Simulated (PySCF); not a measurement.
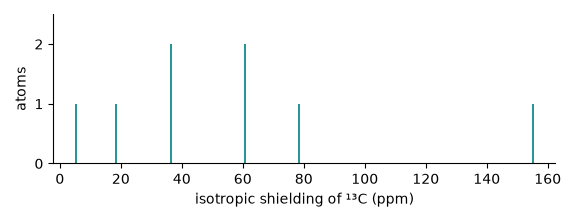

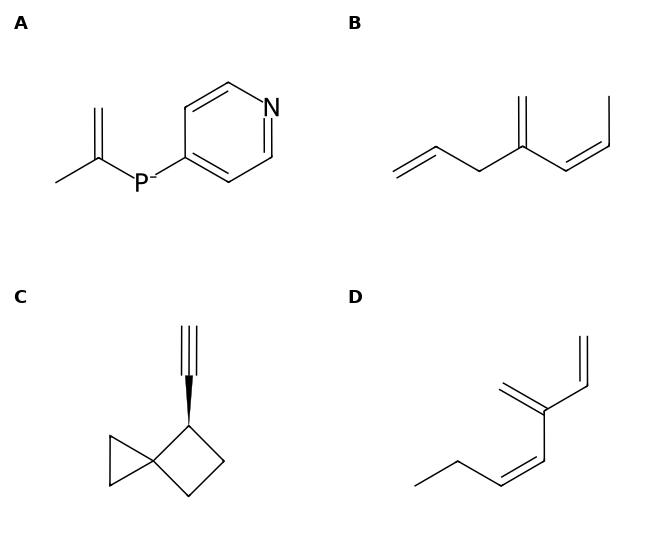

The sticks are computed shieldings of one of the molecules, for one fixed geometry (GFN2-xTB) with near-equal lines merged to their mean. Low shielding means a high chemical shift. Method: GIAO PBE0/pcSseg-1 NMR shielding, non-relativistic, gas phase (PySCF 2.14.0).

**Match the spectrum to a structure.**

A, `C=C(C)[P-]c1ccncc1`. Its 8 C atoms give lines at 5.3, 18.3, 36.3 (2 atoms), 60.7 (2 atoms), 78.5, 155.0 ppm.

The geometry is semi-empirical. Around P such bond lengths and angles can be off by a tenth of an ångström or more and by several degrees, and values that hang on the shape move with them.

Cost: 4 timed runs behind this (PBE0/pcSseg-1 NMR shielding; inputs of 18 to 20 atoms) needed 25 to 62 s of wall time each, on one thread of various Arm Neoverse processors. The hosts were shared, so the times are rough.
